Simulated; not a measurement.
**SrHfO3 (model cell, started as cubic perovskite with Hf in the octahedra): a soft mode frozen in**

Aim: this structure of SrHfO3 (model cell, started as cubic perovskite with Hf in the octahedra) is to be tested for unstable modes, and one is followed downhill.

Calculated with an electronic-structure code; DFT PBEsol, scalar-relativistic, plane waves, PAW; PAW set soft_1.

The structure was built from a prototype and need not be the compound's stable phase.

### 1. Starting point

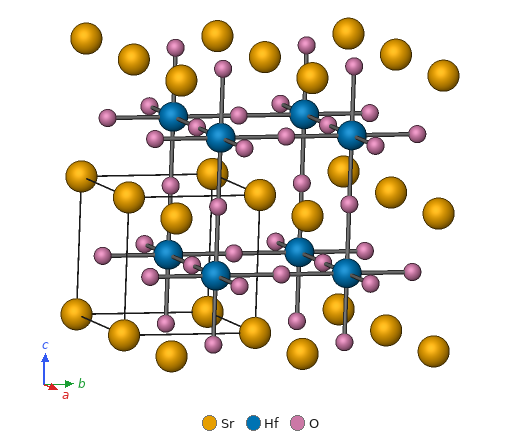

The starting structure, seen slightly off an axis (strontium orange, hafnium blue, oxygen pink). 2×2×2 cells are drawn. Some periodic images of atoms are drawn too.

### 2. Phonons on a q mesh

The cell comes from relaxations at this level that are not shown. Stability and thermal properties need the whole zone. Linear response on a 4×4×4 q mesh gives force constants as far as a supercell of that size would, and the tensors from the zone-centre run are typed in so that the long-range dipole term is interpolated apart.

input.yaml

```yaml
crystal:
  lattice:
    - [4.1062890954, 0.0, 0.0]
    - [0.0, 4.1062890954, 0.0]
    - [0.0, 0.0, 4.1062890954]
  atoms:
    - { symbol: Sr, position: [0.0, 0.0, 0.0] }
    - { symbol: Hf, position: [0.5, 0.5, 0.5] }
    - { symbol: O, position: [0.5, 0.5, 0.0] }
    - { symbol: O, position: [0.5, 0.0, 0.5] }
    - { symbol: O, position: [0.0, 0.5, 0.5] }
kpoints:
  mp_grid: { grid: [8, 8, 8] }
hamiltonian:
  xc: pbesol
  pseudopotentials: { kind: paw, paw: { folder: soft_1 }, xc_functional: pbe }
scf:
  occupations: { method: fixed }
output:
  eigenvalues: true
phonons:
  method: dfpt
  qmesh: [4, 4, 4]
  temperatures: { t_max: 1000, t_step: 50 }
  qpath:
    path:
      - [[0.0, 0.0, 0.0], [0.0, 0.5, 0.0], [0.5, 0.5, 0.0], [0.0, 0.0, 0.0], [0.5, 0.5, 0.5], [0.0, 0.5, 0.0]]
      - [[0.5, 0.5, 0.5], [0.5, 0.5, 0.0]]
    npoints: 10
  non_analytic_term:
    high_frequency_dielectric_tensor: [[4.4716, 0.0, 0.0], [0.0, 4.4716, 0.0], [0.0, 0.0, 4.4716]]
    born_effective_charges:
      - { species: Sr, tensor: [[2.5895, 0.0, 0.0], [0.0, 2.5895, 0.0], [0.0, 0.0, 2.5895]] }
      - { species: Hf, tensor: [[5.7673, 0.0, 0.0], [0.0, 5.7673, 0.0], [0.0, 0.0, 5.7673]] }
      - { species: O, tensor: [[-1.8567, 0.0, 0.0], [0.0, -1.8567, 0.0], [0.0, 0.0, -4.6434]] }
      - { species: O, tensor: [[-1.8567, 0.0, 0.0], [0.0, -4.6434, 0.0], [0.0, 0.0, -1.8567]] }
      - { species: O, tensor: [[-4.6434, 0.0, 0.0], [0.0, -1.8567, 0.0], [0.0, 0.0, -1.8567]] }
    source: "zone-centre run at this cell"
```

Launch:

```bash
> dft run input.yaml --threads 4 --pin off --max-ram 16384MiB --backend cpu --events-out ev --progress --plain --runs-dir out
```

Numbers of over 12 decimals in the logs are rounded to 6 here.

Output:

```text
Engine: dft, aarch64-unknown-linux-gnu
Pseudopotentials: kind: paw
Pseudopotential: Sr, paw, valence charge 10, recommended cutoff 420 eV (normal), soft_1/Sr.paw
Pseudopotential: Hf, paw, valence charge 26, recommended cutoff 420 eV (normal), soft_1/Hf.paw
Pseudopotential: O, paw, valence charge 6, recommended cutoff 420 eV (normal), soft_1/O.paw
Functional definition: PBEsol
  exchange = pbesol_x
  correlation = pbesol_c
Crystal: 5 atoms, lattice volume = 69.239 Å³
Basis set: ecut = 420 eV, 1357 PW (Γ), exchange–correlation on 60×60×60 points (8 copies of the dense FFT grid, shifted against one another)
Bands: 33, of which v1, the nominal top of the filled ones, is band 27 counted from 1 (26 counted from 0)
Symmetry: 48 space group operations
k-points: 35 of 512
Non-local potential: Sr, projectors of the file, l = 0: 3, l = 1: 2, l = 2: 2
Non-local potential: Hf, projectors of the file, l = 0: 3, l = 1: 2, l = 2: 2, l = 3: 3
Non-local potential: O, projectors of the file, l = 0: 2, l = 1: 2, l = 2: 1
PAW form: soft (Blöchl's): semilocal exchange-correlation on the pseudo side does not see the compensation charge
PAW frozen core: Sr, regenerated for the run's functional, and the local potential with it (the file was generated under x = pbe(κ = 0.804, μ = 0.219515), c = pbe(β = 0.066725))
PAW frozen core: Hf, regenerated for the run's functional, and the local potential with it (the file was generated under x = pbe(κ = 0.804, μ = 0.219515), c = pbe(β = 0.066725))
PAW frozen core: O, regenerated for the run's functional, and the local potential with it (the file was generated under x = pbe(κ = 0.804, μ = 0.219515), c = pbe(β = 0.066725))
PAW one-centre angular grid: Sr, 110 points (default); XC on 64 Gauss nodes
PAW one-centre angular grid: Hf, 590 points (default); XC on 64 Gauss nodes
PAW one-centre angular grid: O, 110 points (default); XC on 64 Gauss nodes
Initial density: superposition of atomic densities (chi_scale 0.1, normalization cell, long waves kept (reshape's long-wave potential 0.00 eV rms))
Initial wavefunctions: pseudopotential atomic-orbital guess
Functional: x = pbesol(κ = 0.804, μ = 0.123457), c = pbesol(β = 0.046)
SCF iter   1: F=—  HF=-20784.020240 eV  |F-HF|=—  |Δ(HF+E_count)|=         —  Δρ=9.19e-2  dr2=4.77e0  ethr=3.10e-3  ⟨swp⟩=5.1  Hψ=4333  notcnv=0  defer=110
preconditioner: auto → Resta (q_TF=auto, 2.618 Å⁻¹)  ε∞=4.7  [insulator: Δε(μ)=2.194 eV  Ē_g=15.450 eV  n_scr=18 (ndim 8)  ℏωp=29.6 eV  f_vac=0.000  ε∞_Penn≈4.7]
SCF iter   2: F=—  HF=-20782.961010 eV  |F-HF|=—  |Δ(HF+E_count)|=    1.06e0  Δρ=3.39e-2  dr2=6.99e-1  ethr=3.10e-3  ⟨swp⟩=2.8  Hψ=2571  notcnv=0  defer=108
SCF iter   3: F=—  HF=-20782.799189 eV  |F-HF|=—  |Δ(HF+E_count)|=   1.62e-1  Δρ=1.87e-2  dr2=2.09e-1  ethr=1.29e-3  ⟨swp⟩=2.0  Hψ=1750  notcnv=0  defer=119
SCF iter   4: F=—  HF=-20782.772925 eV  |F-HF|=—  |Δ(HF+E_count)|=   2.63e-2  Δρ=6.12e-3  dr2=1.36e-2  ethr=3.88e-4  ⟨swp⟩=3.0  Hψ=2195  notcnv=0  defer=127
SCF iter   5: F=—  HF=-20782.779735 eV  |F-HF|=—  |Δ(HF+E_count)|=   6.81e-3  Δρ=2.40e-3  dr2=3.41e-3  ethr=2.51e-5  ⟨swp⟩=2.0  Hψ=1945  notcnv=0  defer=134
SCF iter   6: F=—  HF=-20782.780300 eV  |F-HF|=—  |Δ(HF+E_count)|=   5.66e-4  Δρ=4.08e-4  dr2=1.17e-4  ethr=6.32e-6  ⟨swp⟩=2.2  Hψ=2124  notcnv=0  defer=134
SCF iter   7: F=—  HF=-20782.780460 eV  |F-HF|=—  |Δ(HF+E_count)|=   1.60e-4  Δρ=1.60e-4  dr2=1.91e-5  ethr=2.16e-7  ⟨swp⟩=2.0  Hψ=2049  notcnv=0  defer=118
SCF iter   8: F=—  HF=-20782.780493 eV  |F-HF|=—  |Δ(HF+E_count)|=   3.25e-5  Δρ=5.23e-5  dr2=2.21e-6  ethr=3.54e-8  ⟨swp⟩=2.0  Hψ=1972  notcnv=0  defer=87
SCF iter   9: F=—  HF=-20782.780490 eV  |F-HF|=—  |Δ(HF+E_count)|=   2.60e-6  Δρ=1.11e-5  dr2=1.12e-7  ethr=4.10e-9  ⟨swp⟩=2.3  Hψ=1942  notcnv=0  defer=73
SCF iter  10: F=—  HF=-20782.780490 eV  |F-HF|=—  |Δ(HF+E_count)|=   3.17e-9  Δρ=1.62e-6  dr2=1.33e-9  ethr=2.07e-10  ⟨swp⟩=2.2  Hψ=1883  notcnv=0  defer=73
SCF iter  11: F=—  HF=-20782.780490 eV  |F-HF|=—  |Δ(HF+E_count)|=  6.11e-10  Δρ=2.57e-7  dr2=3.31e-11  ethr=2.47e-12  ⟨swp⟩=2.2  Hψ=2020  notcnv=0  defer=73
SCF iter  12: F=-20782.780490 eV  HF=-20782.780490 eV  |F-HF|=3.64e-12  |Δ(HF+E_count)|=  1.46e-11  Δρ=1.06e-7  dr2=4.90e-12  ethr=1.00e-12  ⟨swp⟩=15.6  Hψ=8012  notcnv=0
SCF 1 converged in 12 iterations: F = -20782.780490 eV  dr2 = 4.90e-12
  greatest PAW one-centre occupation: 0.999 electrons in one spin orbital (limit 2), on the Hf atom at site 1 (counted from 0), in its partial waves of l = 0
NSCF: frozen V_eff on 35 k-points
NSCF: frozen V_eff on 125 k-points
DFPT response loops at q = (0, 0, 0) (fractional): preconditioner auto → none (the input reference at scf.mixing.eps_inf says where Resta's filter doesn't serve); β = 0.50; Broyden in place of MSR1
NSCF: frozen V_eff on 400 k-points
DFPT response loops at q = (0, 0, 0.25) (fractional): preconditioner auto → Resta (q_TF=auto, 2.618 Å⁻¹)  ε∞=4.0 (no band partly filled); β = 1.00, the filter's whole step (`scf.mixing.beta` (0.50) is not read by the response loops at its default; to damp them type it under 1.00, their step now; it binds the ground state too); Broyden in place of MSR1
NSCF: frozen V_eff on 250 k-points
DFPT response loops at q = (0, 0, -0.5) (fractional): mixed as the last ones told, above
NSCF: frozen V_eff on 640 k-points
DFPT response loops at q = (0, 0.25, 0.25) (fractional): mixed as the last ones told, above
NSCF: frozen V_eff on 400 k-points
DFPT response loops at q = (0, 0.25, -0.5) (fractional): mixed as the last ones told, above
NSCF: frozen V_eff on 250 k-points
DFPT response loops at q = (0, -0.5, -0.5) (fractional): mixed as the last ones told, above
NSCF: frozen V_eff on 1024 k-points
DFPT response loops at q = (0.25, 0.25, 0.25) (fractional): preconditioner auto → none (the input reference at scf.mixing.eps_inf says where Resta's filter doesn't serve); β = 0.50; Broyden in place of MSR1
NSCF: frozen V_eff on 640 k-points
DFPT response loops at q = (0.25, 0.25, -0.5) (fractional): preconditioner auto → Resta (q_TF=auto, 2.618 Å⁻¹)  ε∞=4.0 (no band partly filled); β = 1.00, the filter's whole step (`scf.mixing.beta` (0.50) is not read by the response loops at its default; to damp them type it under 1.00, their step now; it binds the ground state too); Broyden in place of MSR1
NSCF: frozen V_eff on 400 k-points
DFPT response loops at q = (0.25, -0.5, -0.5) (fractional): mixed as the last ones told, above
NSCF: frozen V_eff on 250 k-points
DFPT response loops at q = (-0.5, -0.5, -0.5) (fractional): preconditioner auto → none (the input reference at scf.mixing.eps_inf says where Resta's filter doesn't serve); β = 0.50; Broyden in place of MSR1
SCF converged after 12 iterations
Free energy (F): -20782.780490 eV
Harris-Foulkes:  -20782.780490 eV  (|F-HF|=3.64e-12)
Internal energy: -20782.780490 eV  (E = F + TS)
E sigma→0 (E₀):  -20782.780490 eV
Fermi energy:    10.344958 eV
--- Per-component energies (eV) ---
  E_band       = -152.109326
  E_kinetic    = 1145.111014
  E_local      = -9516.775180  (includes V_loc(G=0)·N_el)
  E_nonlocal   = 464.287065
  E_hartree    = 4341.771169
  E_xc         = -651.961512
  E_vxc        = -684.173250  (∫ρ·V_xc dr)
  E_paw        = -10692.053112  (= ΣΔE_a)
  E_vpaw       = -244.103679  (= ΣTr[D̂ρ^β])
  E_aug_tail   = 0.002306  (compensation charges beyond the density's cutoff)
  E_ewald      = -5874.653509
  E_core_change = 1.491268  (= ΣΔE_core)
  E_smearing   = -0.000000  (= −TS)
  E_closure    = -0.000000  (closes the sum)
  Σ components = -20782.780490   (vs F -20782.780490, Δ=0.00e0)
--- Band table (eV; the first three rows and the last of 35) ---
  k-point 0: bands = [... 23 lower, 9.3641, 10.1688, 10.1688, 10.1688, 14.0688, 14.0688, 14.0688, 14.9097, ... 2 higher]
  k-point 1: bands = [... 23 lower, 9.2506, 9.6536, 10.1139, 10.1139, 14.1370, 14.4582, 14.4582, 15.2568, ... 2 higher]
  k-point 2: bands = [... 23 lower, 8.8338, 9.0007, 10.0325, 10.0325, 14.3197, 15.3857, 15.3857, 15.9444, ... 2 higher]
  k-point 34: bands = [... 23 lower, 6.8127, 10.3450, 10.3450, 10.3450, 16.5495, 16.5495, 16.5495, 18.6045, ... 2 higher]
--- Phonons (Γ-DFPT): 4 representative perturbations + reference (Σ response iterations 12) ---
  ASR residual: 8.733e-5 → 0.000e0 eV/Å²; symmetrization residual: 2.212e-6 eV/Å²
  ASR residual per site (eV/Å²): 4.91e-5 2.75e-5 8.73e-5 8.73e-5 8.73e-5
  Γ frequencies (cm⁻¹): -58.75 -58.75 -58.75 0.00 0.00 0.00 120.16 120.16 120.16 179.47 179.47 179.47 587.67 587.67 587.67
--- Phonons (arbitrary-q DFPT): 10 irreducible q on the 4×4×4 mesh ---
  q = [0.0000, 0.0000, 0.0000] (star 1, of the zone-centre solve; hermiticity 2.43e-7, symmetrization 4.92e-12): -58.75 -58.75 -58.75 -0.00 -0.00 0.00 120.16 120.16 120.16 179.47 179.47 179.47 587.67 587.67 587.67
  q = [0.0000, 0.0000, 0.2500] (star 6, 9 solved perturbations in 1560 linear systems a pass and spin channel, the states on 200 of 512 k-point pairs; hermiticity 2.02e-7, symmetrization 2.00e-12): -14.23 -14.23 51.58 51.58 114.11 144.63 149.16 153.07 153.07 201.88 201.88 360.90 583.82 583.82 777.64
  q = [0.0000, 0.0000, -0.5000] (star 3, 9 solved perturbations in 975 linear systems a pass and spin channel, the states on 125 of 512 k-point pairs; hermiticity 1.79e-7, symmetrization 1.46e-13): 46.17 46.17 64.77 64.77 144.49 156.89 156.89 170.93 176.88 240.47 240.47 372.11 579.61 579.61 798.22
  q = [0.0000, 0.2500, 0.2500] (star 12, 9 solved perturbations in 2460 linear systems a pass and spin channel, the states on 320 of 512 k-point pairs; hermiticity 1.12e-7, symmetrization 6.67e-14): -60.95 38.94 39.06 84.85 88.75 130.30 140.60 194.48 205.50 239.98 250.84 370.40 580.01 624.30 798.74
  q = [0.0000, 0.2500, -0.5000] (star 12, 15 solved perturbations on 200 of 512 k-point pairs; hermiticity 9.44e-8, symmetrization 6.16e-14): -85.77 43.05 55.92 61.66 96.89 134.41 171.40 200.84 241.11 259.02 286.45 379.30 575.86 631.05 818.36
  q = [0.0000, -0.5000, -0.5000] (star 3, 9 solved perturbations in 975 linear systems a pass and spin channel, the states on 125 of 512 k-point pairs; hermiticity 1.50e-7, symmetrization 4.68e-13): -163.56 -19.41 -19.41 63.97 104.61 166.96 166.96 241.82 241.82 301.89 301.89 386.78 571.77 649.77 838.41
  q = [0.2500, 0.2500, 0.2500] (star 8, 4 solved perturbations in 1376 linear systems a pass and spin channel, the states on 512 of 512 k-point pairs; hermiticity 4.24e-8, symmetrization 7.64e-13): -70.50 -39.10 -39.10 66.38 66.38 76.74 178.97 192.05 192.05 299.07 299.07 370.84 620.19 620.19 817.39
  q = [0.2500, 0.2500, -0.5000] (star 12, 9 solved perturbations in 2460 linear systems a pass and spin channel, the states on 320 of 512 k-point pairs; hermiticity 1.28e-7, symmetrization 1.75e-13): -108.26 -67.71 -17.47 57.97 59.78 80.58 182.17 186.06 238.74 314.86 327.49 375.25 616.02 632.64 835.18
  q = [0.2500, -0.5000, -0.5000] (star 6, 9 solved perturbations in 1560 linear systems a pass and spin channel, the states on 200 of 512 k-point pairs; hermiticity 1.22e-7, symmetrization 6.80e-14): -169.74 -93.22 -93.22 67.43 67.80 67.80 177.61 236.12 236.12 342.54 342.54 376.40 618.52 645.13 852.00
  q = [-0.5000, -0.5000, -0.5000] (star 1, 4 solved perturbations in 350 linear systems a pass and spin channel, the states on 125 of 512 k-point pairs; hermiticity 1.76e-7, symmetrization 3.33e-12): -175.82 -175.82 -175.82 68.27 68.27 68.27 230.32 230.32 230.32 365.51 365.51 365.51 640.43 640.43 866.04
  sum rule: each row above includes the acoustic sum rule's correction from the zone centre's row sums; it moved no ω² by more than (1.22 cm⁻¹)²
  mesh force constants: q→R imaginary residual 1.28e-18; ASR residual 8.733e-5 → 0.000e0 eV/Å²; symmetrization residual 1.776e-14 eV/Å²
  interpolated dispersion: 63 rows × 15 modes
  density of states and harmonic sums: on the 16×16×16 q-mesh, interpolated from the force constants of a 4×4×4 supercell (with the dipole–dipole term of supplied tensors)
  largest difference from the sums on the solved wave vectors: F 1.00e-1 eV, S 1.35e-4 and C_V 3.45e-5 eV/K
  zero-point energy: 0.239802 eV/cell   skipped modes (ω ≤ 0): 292, of them read as no rigid motion or as one in doubt: 289 (1.660e0 modes/cell left out, lowest -175.82 cm⁻¹)   left out of the sums: 1.11e-1 of the cell's modes: C_V's classical limit lies that fraction below 3 k_B per atom; for a crystal, a wire or a layer, F and S can be off by more, and a phonons.interpolated_qmesh denser along its periods is the remedy for the sampling
```

Elapsed: 18 min, on 4 threads of Arm Neoverse V1, shared host; peak memory 2.9 GiB; 71 min of CPU time.

Reading the cycles: dr2 is the Hartree energy of the density residual (eV), the measure of convergence; HF is the Harris–Foulkes estimate of the energy, which meets the free energy F at convergence.

Numbers from this step:

```
gap on the k-mesh                                       : 3.724 eV
volume per atom                                         : 13.85 Å³
sum-rule residual before enforcement                    : 8.73e-5 eV/Å²
lowest frequency on the path                            : -175.8 cm⁻¹
point group                                             : m-3m
highest frequency on the path or at a solved wavevector : 866.0 cm⁻¹
highest optical mode at the zone centre (no LO-TO term) : 587.7 cm⁻¹
lowest optical zone-centre mode                         : -58.75 cm⁻¹
lowest mode on the q mesh (acoustic modes at Γ apart)   : -175.8 cm⁻¹
```

Frequencies (cm⁻¹) solved at each irreducible wavevector; negative means imaginary. Frequencies by wavevector, by row:

```csv
q in reciprocal lattice units,star,mode 1,mode 2,mode 3,mode 4,mode 13,mode 14,mode 15
0 0 0,1,-58.8,-58.8,-58.8,0,587.7,587.7,587.7
0 0 0.25,6,-14.2,-14.2,51.6,51.6,583.8,583.8,777.6
0 0 -0.5,3,46.2,46.2,64.8,64.8,579.6,579.6,798.2
0 0.25 0.25,12,-61,38.9,39.1,84.8,580,624.3,798.7
0 0.25 -0.5,12,-85.8,43,55.9,61.7,575.9,631,818.4
0 -0.5 -0.5,3,-163.6,-19.4,-19.4,64,571.8,649.8,838.4
0.25 0.25 0.25,8,-70.5,-39.1,-39.1,66.4,620.2,620.2,817.4
0.25 0.25 -0.5,12,-108.3,-67.7,-17.5,58,616,632.6,835.2
0.25 -0.5 -0.5,6,-169.7,-93.2,-93.2,67.4,618.5,645.1,852
-0.5 -0.5 -0.5,1,-175.8,-175.8,-175.8,68.3,640.4,640.4,866
```

Interpolated from a 4×4×4 q mesh, with the LO-TO term (at Γ the limit along the path; where Γ stands inside the path, tables give the limit on arrival). Phonon branches along the path, in cm⁻¹:

```csv
point,branch 1,branch 2,branch 3,branch 4,branch 12,branch 13,branch 14,branch 15
Γ,-59,-59,0,0,348,588,588,752
X,46,46,65,65,372,580,580,798
M,-164,-19,-19,64,387,572,650,838
Γ,-59,-59,0,0,348,588,588,752
R,-176,-176,-176,68,366,640,640,866
X,46,46,65,65,372,580,580,798
jump to R,-176,-176,-176,68,366,640,640,866
M,-164,-19,-19,64,387,572,650,838
```

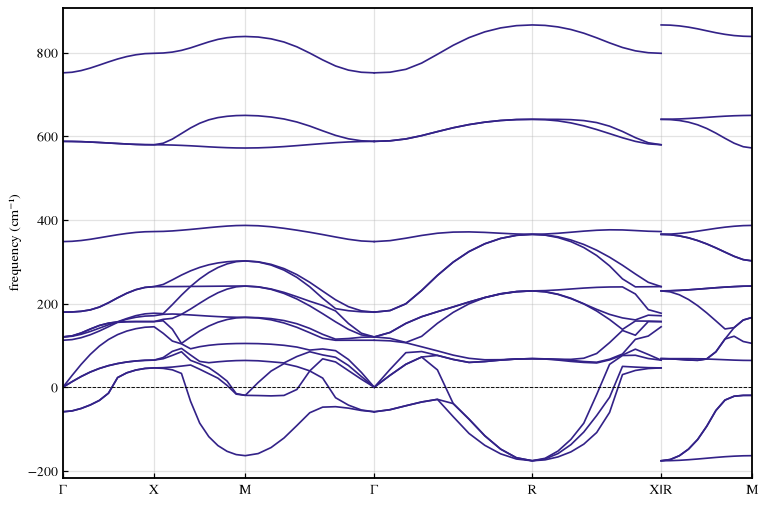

Phonon branches along the path.

Symmetry leaves 10 wavevectors to solve. The lowest mode among them, the acoustic zeros apart, lies at q = (-0.5, -0.5, -0.5) and is imaginary, 175.8i cm⁻¹, so the energy falls along it.

### 3. The mode frozen in, largest atomic shift 0 Å

The mode followed lies at q = (0.25, -0.5, -0.5) with frequency 169.7i cm⁻¹, one of the unstable modes though not the softest. At small amplitude the distorted cell has space group no. 140 by a symmetry search on the positions. The undistorted cell that holds it gives the zero of energy on the same k mesh.

System of this step: SrHfO3 (model cell, started as cubic perovskite with Hf in the octahedra). The structure is cubic, space group Pm-3m (No. 221). Conventional cell: a = 4.106 Å, b = 4.106 Å, c = 4.106 Å, α = 90.00°, β = 90.00°, γ = 90.00°. Sr has 12 O at 2.90 Å nearest. Nearest to Hf lie 6 O at 2.05 Å. Nearest to O lie 2 Hf at 2.05 Å and 4 Sr at 2.90 Å. Nearest to O lie 2 Hf at 2.05 Å and 4 Sr at 2.90 Å. Farther neighbours and most contacts between anions are not listed.

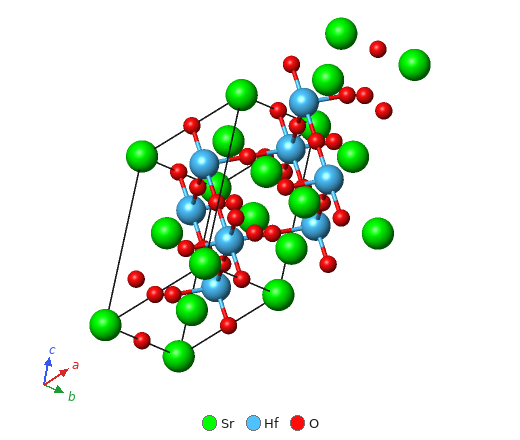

The cell of this step (strontium green, hafnium blue, oxygen red). 2×1×1 cells are drawn. Some periodic images of atoms are drawn too.

input.yaml

```yaml
crystal:
  lattice:
    - [0.0, -4.1062890954, -4.1062890954]
    - [0.0, -4.1062890954, 4.1062890954]
    - [-8.2125781908, -4.1062890954, 0.0]
  atoms:
    - { symbol: Sr, position: [0.75, 0.75, 0.5] }
    - { symbol: Sr, position: [0.25, 0.25, 0.5] }
    - { symbol: Sr, position: [0.5, 0.5, 0.0] }
    - { symbol: Sr, position: [0.0, 0.0, 0.0] }
    - { symbol: Hf, position: [0.375, 0.875, 0.25] }
    - { symbol: Hf, position: [0.875, 0.375, 0.25] }
    - { symbol: Hf, position: [0.125, 0.625, 0.75] }
    - { symbol: Hf, position: [0.625, 0.125, 0.75] }
    - { symbol: O, position: [0.625, 0.625, 0.25] }
    - { symbol: O, position: [0.125, 0.125, 0.25] }
    - { symbol: O, position: [0.375, 0.375, 0.75] }
    - { symbol: O, position: [0.875, 0.875, 0.75] }
    - { symbol: O, position: [0.625, 0.125, 0.25] }
    - { symbol: O, position: [0.125, 0.625, 0.25] }
    - { symbol: O, position: [0.375, 0.875, 0.75] }
    - { symbol: O, position: [0.875, 0.375, 0.75] }
    - { symbol: O, position: [0.25, 0.75, 0.5] }
    - { symbol: O, position: [0.75, 0.25, 0.5] }
    - { symbol: O, position: [0.0, 0.5, 0.0] }
    - { symbol: O, position: [0.5, 0.0, 0.0] }
kpoints:
  mp_grid: { grid: [4, 4, 4] }
hamiltonian:
  xc: pbesol
  pseudopotentials: { kind: paw, paw: { folder: soft_1 }, xc_functional: pbe }
scf:
  occupations: { method: gaussian, width: 0.02 }
output:
  forces: true
  stress: true
  eigenvalues: true
```

Output:

```text
[...]
Crystal: 20 atoms, lattice volume = 276.955 Å³
Basis set: ecut = 420 eV, 5419 PW (Γ), exchange–correlation on 80×80×128 points (8 copies of the dense FFT grid, shifted against one another)
Bands: 130, of which v1, the nominal top of the filled ones, is band 108 counted from 1 (107 counted from 0)
Symmetry: 64 space group operations
[...]
k-points: 13 of 64
[...]
k-point 0: bands = [... 104 lower, 10.1689, 10.1689, 10.3089, 10.3089, 14.0687, 14.0687, 14.0687, 14.6441, ... 13 higher]
  k-point 1: bands = [... 104 lower, 10.1896, 10.1896, 10.2837, 10.3346, 14.1369, 14.4582, 14.4582, 14.5380, ... 13 higher]
  k-point 2: bands = [... 104 lower, 10.2734, 10.3450, 10.3450, 10.3451, 14.3196, 14.3196, 15.3857, 15.3857, ... 13 higher]
  k-point 12: bands = [... 104 lower, 9.8537, 9.8537, 10.1658, 10.1658, 14.9929, 14.9929, 16.5776, 16.5776, ... 13 higher]
[key lines of the parts left out:]
SCF converged after 11 iterations
Free energy (F): -83131.121234 eV
Fermi energy:    12.206918 eV
P = ⅓ Tr σ = -0.0049 GPa (-0.049 kbar)
```

The job ended after 12 s (4 threads; peak memory 1.2 GiB).

This step gave:

```yaml
pressure: -0.004868 GPa
energy_from_the_undistorted_cell: 0 meV/atom
```

At this level the gap is 3.72 eV on the k-mesh of the self-consistent run, which can miss the band edges.

[end of part 1 of 3]

[Logs are printed without paths, hosts, clocks, repeated set-up lines and the standing remarks that a program may print on its own settings, such as how far it seeks lower states.]

[Hosts, paths, dates, database ids (printed as entryN), source tags and the programs' standing remarks are cut or masked in the printed files.]
